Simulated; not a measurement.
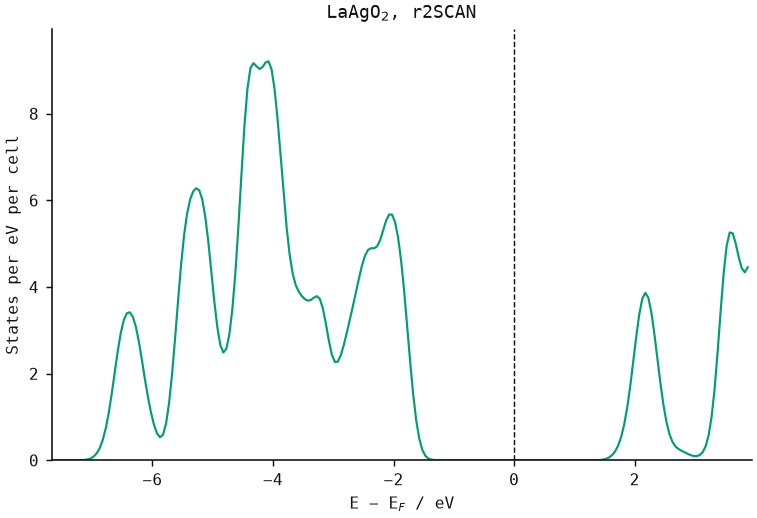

Density of states. Energies are counted from the Fermi level, put mid-gap where there is a gap. The curve is built from the levels of the k mesh with Gaussians 0.3 eV wide, which also blur the band edges.

Input of the run:

```
crystal:
  lattice:
    - [1.8401773716, 1.0624269008, 6.1521499385]
    - [-1.8401773716, 1.0624269008, 6.1521499385]
    - [0.0, -2.1248538016, 6.1521499385]
  atoms:
    - { symbol: Ag, position: [0.0, 0.0, 0.0] }
    - { symbol: La, position: [0.5, 0.5, 0.5] }
    - { symbol: O, position: [0.1088324674, 0.1088324674, 0.1088324674] }
    - { symbol: O, position: [0.8911675326, 0.8911675326, 0.8911675326] }
kpoints:
  mp_grid: { grid: [8, 8, 8] }
  band_path:
    path:
      - [0.0, 0.0, 0.0]
      - [0.5, 0.5, 0.5]
      - [0.8119123328, 0.1880876672, 0.5]
      - [0.5, -0.1880876672, 0.1880876672]
      - [0.5, 0.0, 0.0]
      - [0.3440438336, -0.3440438336, 0.0]
      - [0.6559561664, 0.0, 0.3440438336]
      - [0.5, 0.0, 0.5]
      - [0.0, 0.0, 0.5]
    npoints: 1
hamiltonian:
  xc: r2scan
scf:
  occupations: { method: fixed }
  n_extra_bands: 5
output:
  forces: true
  stress: true
  eigenvalues: true
  write_density: true
  write_potential: true
  elf: true
  volumetric_format: npy
```

Run as:
```bash
dft run input.yaml --threads 4 --pin off --max-ram 3686MiB --backend cpu --events-out ev --progress --plain --runs-dir out
```

Metal or insulator, going by the density of states?

There is a gap; over the k points computed it is 3.35 eV (indirect; the smallest direct gap is 3.41 eV).

Where is the tallest peak of the filled states in the window?

Within the window shown, the tallest peak of the filled states lies 2.4 eV under the valence-band top, at about 9.2 states per eV and cell.

How wide is the upper valence band?

The upper group of valence states starts about 5.2 eV under the valence-band top (which lies at −1.7 eV on this axis), with a gap beneath it; it holds about 22 electrons a cell.

The cell is at 8 GPa in this functional.

Timing: the r2SCAN single point behind this (4 atoms in its input) took 10 s (wall time) on 4 threads of Arm Neoverse N1. The host was shared, and the program was a development build.
